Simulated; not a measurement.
# Electron bands of 1T-SiS₂ monolayer in an electric field

1T-SiS₂ monolayer, a = 3.272 Å in the plane. A PBE calculation by the program (a plane-wave cutoff of 420 eV and 18 × 18 × 1 k-points). The field stands at right angles to the layer. Each panel has its zero at its own valence-band top.

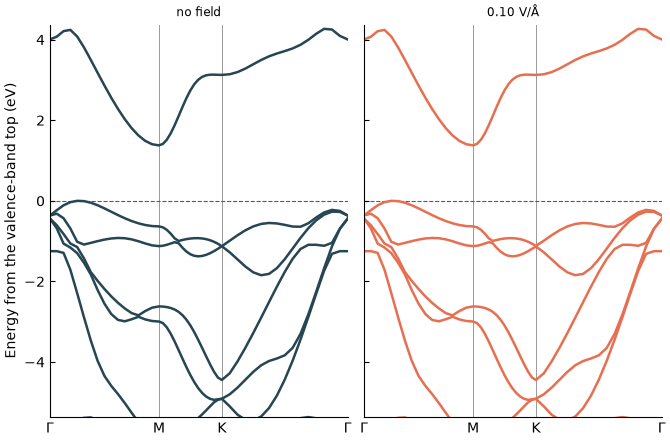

```
   field  gap on the path (eV)  smallest vertical gap (eV)                                     valence top  conduction bottom
no field                  1.38                        2.01  between Γ and M (about 25 % of the way from Γ)                  M
0.10 V/Å                  1.38                        2.01  between Γ and M (about 25 % of the way from Γ)                  M
```

The gap on this path changes by less than 0.01 eV. PBE as a rule gives too small a gap, so the measured one is probably larger.

Run times and hardware (PBE-D3(BJ), SiS2, 3 atoms, k-mesh 18×18×1, cutoff 420 eV), all on 2 threads of AMD EPYC 9R45 (Zen 5), shared host:

| run | wall time |
| --- | --- |
| SCF, bands and DOS | 2.9 s |
| SCF and bands | 2.9 s |
